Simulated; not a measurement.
Geometry relaxation, with input and output: CH₄B

The run: geometry relaxation of CH₄B, multiplicity 2. Method and program: r2SCAN/def2-SVP, UKS.

Figures and captions count atoms from 1; the log counts them from 0 in places.

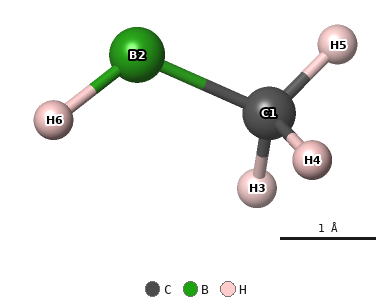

Fig. 1: The structure as given in the input (ball-and-stick view, seen at a tilt; atoms are numbered from 1 in the order of the input). Bond lengths as drawn: B–C 1.57 Å, B–H 1.20 Å and C–H 1.09 to 1.10 Å.

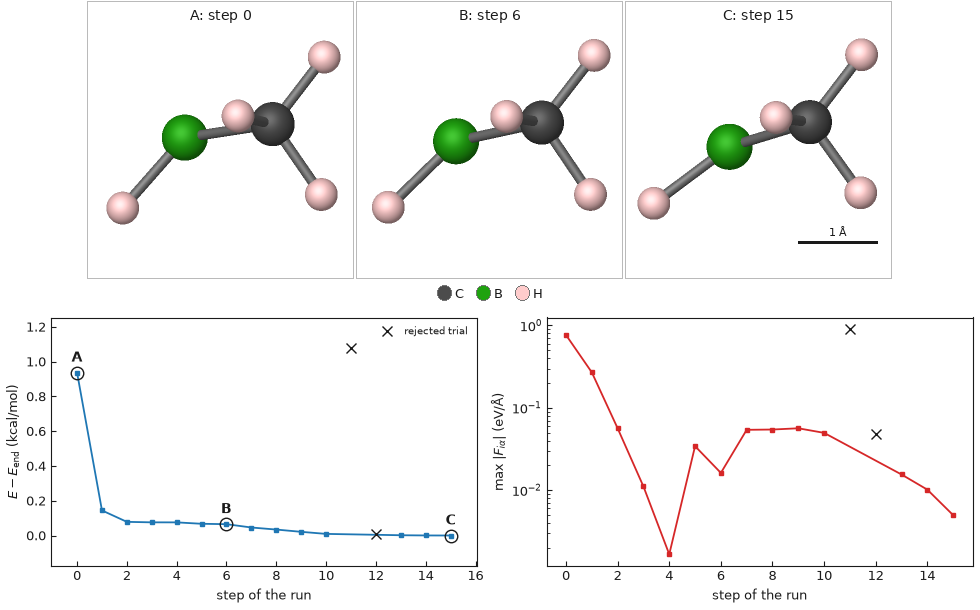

Fig. 2: Frames of the relaxation (ball-and-stick view, seen at a tilt) above the curves, on which the letters mark them (the first geometry is step 0 here and step 1 in the log).

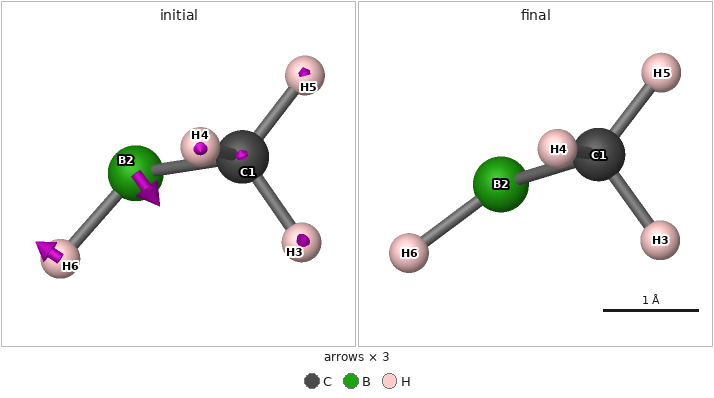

Fig. 3: Before (left) and after (right) the relaxation, at one scale (ball-and-stick view, seen at a tilt). The pink arrows give the displacements, magnified 3 times. The largest move after the best rigid fit is that of B2, 0.15 Å. By element the largest moves are B 0.15 Å, H 0.11 Å, C 0.03 Å. Among the contacts that change: C1–B2 1.568 → 1.540 Å, C1–H3 1.096 → 1.112 Å, B2–H6 1.202 → 1.210 Å, C1–H5 1.094 → 1.101 Å. Among the angles that change: B2–C1–H3 110.3° → 103.2°, C1–B2–H6 121.0° → 128.0°, B2–C1–H4 110.4° → 114.1°. The energy falls by 0.94 kcal/mol in 15 geometry steps. The largest force component goes from 0.77 to 0.005 eV/Å. The line search rejected the trial steps at points 11, 12 (counted from 0) and went back. (Atoms are counted from 1 in the order of the input.)

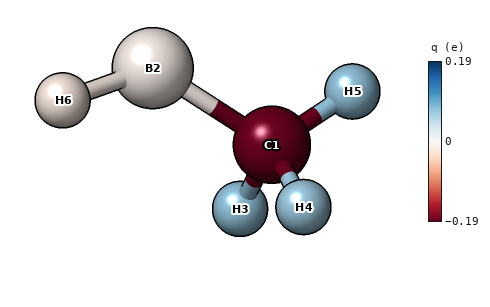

Fig. 4: Mulliken charges, as the colour of each atom (ball-and-stick view, seen at a tilt; atoms are numbered from 1 in the order of the input). By element: C −0.19, B −0.01 and H −0.02 to +0.07 e.

The input that produced these results follows, with the program's output.

### The input
```yaml
crystal:
  periodic: [false, false, false]
  atoms:
    - {symbol: C, position_ang: [-0.665300, 0.757700, -0.590300]}
    - {symbol: B, position_ang: [0.459400, -0.282900, -0.256200]}
    - {symbol: H, position_ang: [-1.291900, 0.390800, -1.410600]}
    - {symbol: H, position_ang: [-0.224600, 1.692200, -0.954300]}
    - {symbol: H, position_ang: [-1.319900, 0.998900, 0.252300]}
    - {symbol: H, position_ang: [1.248800, -0.632800, -1.092800]}
basis:
  gaussian:
    orbitals: def2-SVP
magnetization:
  spin_polarized: true
  initial_magnetization: 1
hamiltonian:
  xc: r2scan
relax: {}
```

Launch command:
```bash
dft run in.yaml --threads 1 --pin off --max-ram 3480MiB --events-out events.jsonl --progress --plain --runs-dir runs
```

### The program's output
```
The last accepted step is kept in runs//last_step.txt (removed where the run ends without a failure and the disk answers)
Functional definition: r2SCAN
  name "r2SCAN"
  parameter k0 = 0.174
  parameter k1 = 0.065
  parameter a1 = 4.9479
  exchange = r2scan_x(k0 = k0, k1 = k1, a1 = a1)
  correlation = r2scan_c
544 factors; their error is unknown
mean field evaluation 1: about -1768.5476 eV, gradient 3.1e1 eV
mean field evaluation 2: about -1765.9057 eV, gradient 3.7e1 eV
mean field evaluation 4: about -1773.3696 eV, gradient 6.6e-1 eV
mean field evaluation 8: about -1773.3571 eV, gradient 7.7e-2 eV
mean field -1773.35710005 eV, -65.1696714024 hartree, gradient 4.7e-5 eV, S^2 0.752225; 0 other end points of the search recorded, 0 dependent functions left out
the calculation of the forces begins
reference -1773.35710961 eV, -65.1696717537 hartree; 8, 7 occupied and 40, 41 virtual orbitals, 544 factors
relax step   1: F+E_penalty+E_count = -1773.35710005 eV  Δ(F+E_penalty+E_count) = +0.000e0 eV  max|allowed force component| = 7.658e-1 eV/Å  Δτ_max = 0.0000 Å  (28 SCF iters, accepted)
these checks for a lower state are left out or cut short: starts, cluster_reference, orbital_swaps, neighbouring_geometries, increment
544 factors; their error is unknown
mean field evaluation 16: about -1773.3954 eV, gradient 1.2e0 eV
mean field -1773.39146003 eV, -65.1709341083 hartree, gradient 1.1e-5 eV, S^2 0.752404; 0 other end points of the search recorded, 0 dependent functions left out
[... from here on the field's lines of each further geometry are left out, up to the last ...]
relax step   2: F+E_penalty+E_count = -1773.39146003 eV  Δ(F+E_penalty+E_count) = -3.436e-2 eV  max|allowed force component| = 2.694e-1 eV/Å  Δτ_max = 0.0509 Å  (33 SCF iters, accepted)
relax step   3: F+E_penalty+E_count = -1773.39431029 eV  Δ(F+E_penalty+E_count) = -2.850e-3 eV  max|allowed force component| = 5.637e-2 eV/Å  Δτ_max = 0.0105 Å  (33 SCF iters, accepted)
relax step   4: F+E_penalty+E_count = -1773.39442954 eV  Δ(F+E_penalty+E_count) = -1.192e-4 eV  max|allowed force component| = 1.108e-2 eV/Å  Δτ_max = 0.0020 Å  (27 SCF iters, accepted)
relax step   5: F+E_penalty+E_count = -1773.39443737 eV  Δ(F+E_penalty+E_count) = -7.833e-6 eV  max|allowed force component| = 1.661e-3 eV/Å  Δτ_max = 0.0005 Å  (26 SCF iters, accepted)
relax step   6: F+E_penalty+E_count = -1773.39478905 eV  Δ(F+E_penalty+E_count) = -3.517e-4 eV  max|allowed force component| = 3.420e-2 eV/Å  Δτ_max = 0.0313 Å  (32 SCF iters, accepted)
relax step   7: F+E_penalty+E_count = -1773.39488915 eV  Δ(F+E_penalty+E_count) = -1.001e-4 eV  max|allowed force component| = 1.619e-2 eV/Å  Δτ_max = 0.0029 Å  (27 SCF iters, accepted)
relax step   8: F+E_penalty+E_count = -1773.39571664 eV  Δ(F+E_penalty+E_count) = -8.275e-4 eV  max|allowed force component| = 5.403e-2 eV/Å  Δτ_max = 0.0310 Å  (31 SCF iters, accepted)
relax step   9: F+E_penalty+E_count = -1773.39623047 eV  Δ(F+E_penalty+E_count) = -5.138e-4 eV  max|allowed force component| = 5.447e-2 eV/Å  Δτ_max = 0.0129 Å  (32 SCF iters, accepted)
relax step  10: F+E_penalty+E_count = -1773.39679565 eV  Δ(F+E_penalty+E_count) = -5.652e-4 eV  max|allowed force component| = 5.639e-2 eV/Å  Δτ_max = 0.0157 Å  (32 SCF iters, accepted)
relax step  11: F+E_penalty+E_count = -1773.39731136 eV  Δ(F+E_penalty+E_count) = -5.157e-4 eV  max|allowed force component| = 4.961e-2 eV/Å  Δτ_max = 0.0162 Å  (31 SCF iters, accepted)
relax step  12: F+E_penalty+E_count = -1773.35084384 eV  Δ(F+E_penalty+E_count) = +4.647e-2 eV  max|allowed force component| = 9.122e-1 eV/Å  Δτ_max = 0.1319 Å  (37 SCF iters, rejected (line search))
relax step  13: F+E_penalty+E_count = -1773.39723070 eV  Δ(F+E_penalty+E_count) = +8.066e-5 eV  max|allowed force component| = 4.787e-2 eV/Å  Δτ_max = 0.0247 Å  (35 SCF iters, rejected (line search))
relax step  14: F+E_penalty+E_count = -1773.39764705 eV  Δ(F+E_penalty+E_count) = -3.357e-4 eV  max|allowed force component| = 1.549e-2 eV/Å  Δτ_max = 0.0118 Å  (34 SCF iters, accepted)
relax step  15: F+E_penalty+E_count = -1773.39769920 eV  Δ(F+E_penalty+E_count) = -5.215e-5 eV  max|allowed force component| = 1.014e-2 eV/Å  Δτ_max = 0.0133 Å  (33 SCF iters, accepted)
the calculation of the forces begins
reference -1773.39772352 eV, -65.1711642873 hartree; 8, 7 occupied and 40, 41 virtual orbitals, 544 factors
relax step  16: F+E_penalty+E_count = -1773.39771407 eV  Δ(F+E_penalty+E_count) = -1.488e-5 eV  max|allowed force component| = 4.971e-3 eV/Å  Δτ_max = 0.0042 Å  (28 SCF iters, accepted)
544 factors; their error is unknown
mean field evaluation 128: about -1773.3977 eV, gradient 1.5e-2 eV
mean field -1773.39771407 eV, -65.1711639401 hartree, gradient 1.7e-5 eV, S^2 0.752510; 1 other end points of the search recorded, 0 dependent functions left out
the calculation of the forces begins
reference -1773.39772352 eV, -65.1711642873 hartree; 8, 7 occupied and 40, 41 virtual orbitals, 544 factors
Total energy: -1773.39772352 eV, -65.1711642873 hartree
Atom 0 at    -0.655971     0.780487    -0.574129 Å, force     0.000341     0.002110    -0.000898 eV/Å
Atom 1 at     0.372066    -0.345782    -0.357059 Å, force     0.003456     0.001129    -0.004971 eV/Å
Atom 2 at    -1.308470     0.378178    -1.379696 Å, force    -0.000188    -0.001207     0.003789 eV/Å
Atom 3 at    -0.225074     1.712204    -0.983266 Å, force     0.001659    -0.000176     0.000950 eV/Å
Atom 4 at    -1.312948     1.013667     0.277494 Å, force    -0.001383    -0.001756    -0.002175 eV/Å
Atom 5 at     1.336897    -0.614854    -1.035244 Å, force    -0.003884    -0.000100     0.003304 eV/Å
Dipole moment:    -0.122582     0.190663    -0.130403 e Å
```

### Trajectory as extended XYZ (Å, eV, eV/Å), 16 frames, from step=1 to step=16
```
6
Properties=species:S:1:pos:R:3:forces:R:3 step=1 energy=-1773.35710
C    -0.6653    0.7577   -0.5903    0.3081  -0.5214   0.7658
B     0.4594   -0.2829   -0.2562   -0.5243   0.5997  -0.4810
H    -1.2919    0.3908   -1.4106   -0.1230  -0.2013  -0.3061
H    -0.2246    1.6922   -0.9543    0.2511   0.2556  -0.1471
H    -1.3199    0.9989    0.2523   -0.2069   0.1145   0.1543
H     1.2488   -0.6328   -1.0928    0.2949  -0.2471   0.0141
6
Properties=species:S:1:pos:R:3:forces:R:3 step=2 energy=-1773.39146
C    -0.6770    0.7630   -0.5776    0.2421  -0.2694   0.2057
B     0.4556   -0.2659   -0.2952   -0.1994   0.1977  -0.0983
H    -1.2964    0.3870   -1.4102   -0.0517  -0.0310  -0.1115
H    -0.2226    1.6969   -0.9510    0.0501   0.0948  -0.0677
H    -1.3387    1.0096    0.2653   -0.0021  -0.0094   0.0312
H     1.2856   -0.6666   -1.0832   -0.0389   0.0174   0.0405
6
Properties=species:S:1:pos:R:3:forces:R:3 step=3 energy=-1773.39431
C    -0.6740    0.7599   -0.5754   -0.0233   0.0100   0.0300
B     0.4481   -0.2589   -0.2974    0.0564  -0.0409  -0.0172
H    -1.2931    0.3838   -1.4135   -0.0016   0.0116  -0.0091
H    -0.2180    1.6957   -0.9537   -0.0089   0.0037  -0.0119
H    -1.3352    1.0052    0.2693   -0.0056   0.0082  -0.0104
H     1.2787   -0.6619   -1.0812   -0.0170   0.0074   0.0186
6
Properties=species:S:1:pos:R:3:forces:R:3 step=4 energy=-1773.39443
C    -0.6741    0.7597   -0.5745    0.0027  -0.0048   0.0111
B     0.4496   -0.2601   -0.2976    0.0070  -0.0044  -0.0061
H    -1.2931    0.3852   -1.4135   -0.0003   0.0032  -0.0028
H    -0.2193    1.6957   -0.9543   -0.0028   0.0010  -0.0037
H    -1.3362    1.0061    0.2691   -0.0010   0.0020  -0.0034
H     1.2796   -0.6626   -1.0811   -0.0056   0.0030   0.0050
6
Properties=species:S:1:pos:R:3:forces:R:3 step=5 energy=-1773.39444
C    -0.6739    0.7594   -0.5740    0.0017  -0.0005   0.0011
B     0.4499   -0.2605   -0.2977   -0.0011   0.0001   0.0000
H    -1.2928    0.3856   -1.4135    0.0000  -0.0001  -0.0001
H    -0.2197    1.6955   -0.9545   -0.0004   0.0000  -0.0003
H    -1.3364    1.0064    0.2690   -0.0002   0.0002  -0.0004
H     1.2795   -0.6625   -1.0812    0.0000   0.0003  -0.0003
6
Properties=species:S:1:pos:R:3:forces:R:3 step=6 energy=-1773.39479
C    -0.6700    0.7643   -0.5723    0.0229   0.0049   0.0099
B     0.4308   -0.2838   -0.3058   -0.0025  -0.0021  -0.0342
H    -1.2939    0.3830   -1.4058   -0.0004  -0.0091   0.0023
H    -0.2193    1.6972   -0.9625   -0.0050  -0.0005   0.0012
H    -1.3331    1.0104    0.2704   -0.0017   0.0000  -0.0017
H     1.2920   -0.6472   -1.0758   -0.0133   0.0068   0.0225
6
Properties=species:S:1:pos:R:3:forces:R:3 step=7 energy=-1773.39489
C    -0.6694    0.7647   -0.5722    0.0147   0.0162   0.0019
B     0.4293   -0.2850   -0.3080   -0.0110  -0.0099  -0.0060
H    -1.2939    0.3826   -1.4050   -0.0005  -0.0076   0.0015
H    -0.2196    1.6978   -0.9629   -0.0061   0.0002  -0.0010
H    -1.3326    1.0105    0.2705   -0.0009  -0.0017   0.0007
H     1.2928   -0.6467   -1.0744    0.0039   0.0027   0.0029
6
Properties=species:S:1:pos:R:3:forces:R:3 step=8 energy=-1773.39572
C    -0.6657    0.7690   -0.5713    0.0214   0.0475  -0.0215
B     0.4111   -0.3049   -0.3234   -0.0463  -0.0257   0.0540
H    -1.2972    0.3805   -1.3972   -0.0023  -0.0083   0.0055
H    -0.2201    1.7003   -0.9695   -0.0146   0.0024  -0.0031
H    -1.3277    1.0136    0.2728   -0.0008  -0.0114   0.0037
H     1.3061   -0.6346   -1.0633    0.0426  -0.0046  -0.0387
6
Properties=species:S:1:pos:R:3:forces:R:3 step=9 energy=-1773.39623
C    -0.6634    0.7713   -0.5715    0.0143   0.0545  -0.0164
B     0.4033   -0.3132   -0.3295   -0.0436  -0.0302   0.0506
H    -1.2986    0.3797   -1.3936   -0.0028  -0.0111   0.0019
H    -0.2213    1.7027   -0.9723   -0.0118   0.0013  -0.0038
H    -1.3250    1.0137    0.2734   -0.0024  -0.0095   0.0059
H     1.3115   -0.6303   -1.0584    0.0463  -0.0050  -0.0381
6
Properties=species:S:1:pos:R:3:forces:R:3 step=10 energy=-1773.39680
C    -0.6611    0.7738   -0.5716    0.0106   0.0564  -0.0194
B     0.3940   -0.3230   -0.3375   -0.0435  -0.0304   0.0517
H    -1.3005    0.3788   -1.3894   -0.0036  -0.0110   0.0027
H    -0.2223    1.7050   -0.9756   -0.0096   0.0014  -0.0028
H    -1.3220    1.0144    0.2744   -0.0024  -0.0108   0.0063
H     1.3184   -0.6252   -1.0522    0.0486  -0.0056  -0.0385
6
Properties=species:S:1:pos:R:3:forces:R:3 step=11 energy=-1773.39731
C    -0.6584    0.7766   -0.5719    0.0023   0.0478  -0.0184
B     0.3844   -0.3330   -0.3458   -0.0384  -0.0219   0.0449
H    -1.3022    0.3777   -1.3850   -0.0053  -0.0093   0.0021
H    -0.2234    1.7079   -0.9790   -0.0051   0.0008   0.0002
H    -1.3187    1.0145    0.2755   -0.0031  -0.0078   0.0063
H     1.3248   -0.6199   -1.0456    0.0496  -0.0094  -0.0352
6
Properties=species:S:1:pos:R:3:forces:R:3 step=12 energy=-1773.35084 accepted=F
C    -0.6610    0.7795   -0.5646    0.0887  -0.1149  -0.3523
B     0.3155   -0.4166   -0.4210    0.7160   0.2232  -0.2462
H    -1.3440    0.3851   -1.3580   -0.0076   0.0622   0.1500
H    -0.2237    1.6965   -1.0013    0.0608  -0.0170   0.0794
H    -1.3025    1.0549    0.2894    0.0544  -0.2221  -0.0228
H     1.4222   -0.5755   -0.9965   -0.9123   0.0686   0.3918
6
Properties=species:S:1:pos:R:3:forces:R:3 step=13 energy=-1773.39723 accepted=F
C    -0.6573    0.7803   -0.5786    0.0272  -0.0445   0.0386
B     0.3758   -0.3459   -0.3574   -0.0377   0.0479  -0.0383
H    -1.3174    0.3851   -1.3811    0.0190  -0.0134   0.0074
H    -0.2294    1.7152   -0.9834    0.0152  -0.0071  -0.0043
H    -1.3092    1.0105    0.2787    0.0065  -0.0013  -0.0160
H     1.3441   -0.6213   -1.0302   -0.0302   0.0184   0.0126
6
Properties=species:S:1:pos:R:3:forces:R:3 step=14 energy=-1773.39765
C    -0.6564    0.7800   -0.5741   -0.0008  -0.0008   0.0155
B     0.3772   -0.3404   -0.3516   -0.0147   0.0005  -0.0019
H    -1.3060    0.3774   -1.3813    0.0021  -0.0011  -0.0047
H    -0.2245    1.7122   -0.9814   -0.0040  -0.0024  -0.0022
H    -1.3153    1.0124    0.2763    0.0019   0.0064  -0.0016
H     1.3315   -0.6179   -1.0397    0.0154  -0.0026  -0.0051
6
Properties=species:S:1:pos:R:3:forces:R:3 step=15 energy=-1773.39770
C    -0.6556    0.7814   -0.5740    0.0101  -0.0071  -0.0039
B     0.3700   -0.3475   -0.3603    0.0000  -0.0012   0.0087
H    -1.3089    0.3774   -1.3779   -0.0056   0.0011  -0.0069
H    -0.2248    1.7126   -0.9836   -0.0002   0.0074  -0.0034
H    -1.3128    1.0140    0.2773   -0.0019  -0.0017   0.0071
H     1.3387   -0.6141   -1.0334   -0.0026   0.0015  -0.0016
6
Properties=species:S:1:pos:R:3:forces:R:3 step=16 energy=-1773.39771
C    -0.6560    0.7805   -0.5741    0.0003   0.0021  -0.0009
B     0.3721   -0.3458   -0.3571    0.0035   0.0011  -0.0050
H    -1.3085    0.3782   -1.3797   -0.0002  -0.0012   0.0038
H    -0.2251    1.7122   -0.9833    0.0017  -0.0002   0.0009
H    -1.3129    1.0137    0.2775   -0.0014  -0.0018  -0.0022
H     1.3369   -0.6149   -1.0352   -0.0039  -0.0001   0.0033
```

### Key numbers

```csv
quantity,value
outcome,converged
total energy,−65.171164 hartree
basis functions,48
largest force,0.006 eV/Å
⟨S²⟩,0.753
SCF solution under orbital rotations,stable
dipole moment,1.26 D
hardware,"1 thread of Arm Neoverse V1, 24 GiB of memory available, shared host"
wall time,36 s
peak memory,0.13 GiB
```
